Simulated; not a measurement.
# Layer-resolved density of states of three layers of 1T-TaSe₂

The density of states of three layers of 1T-TaSe₂, projected onto the atoms of each layer (r²SCAN-D4, 24 × 24 k-points in the plane). Symbols along the top name the layers, the dashed line is the Fermi level. The brightest or darkest 1 % of values share one colour.

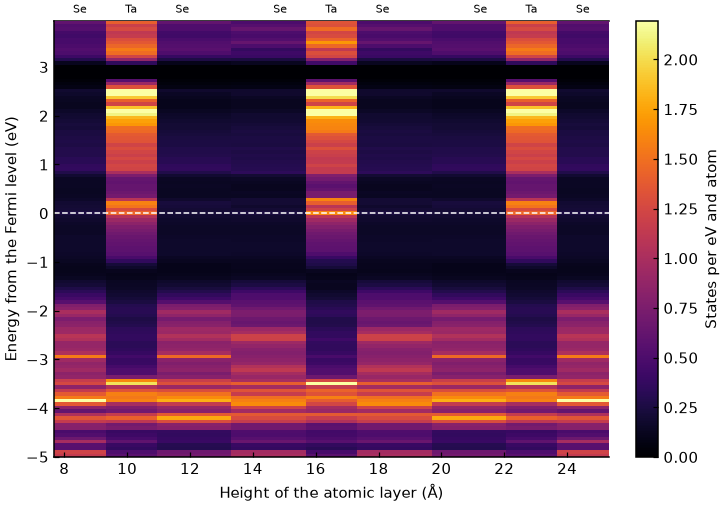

Within 1 eV of the Fermi level the Ta layers at 10.1, 16.5 and 22.9 Å have the most states, 0.84 per eV and atom, and six of the Se layers the fewest, 0.18. Spin–orbit coupling is left out.

Unless a measurement is named, the values are calculated.

Measured cost: 3.1 min on 4 threads of Arm Neoverse V1, shared host (SCF and DOS, r2SCAN-D4, TaSe2, 9 atoms, k-mesh 24×24×1, cutoff 500 eV).
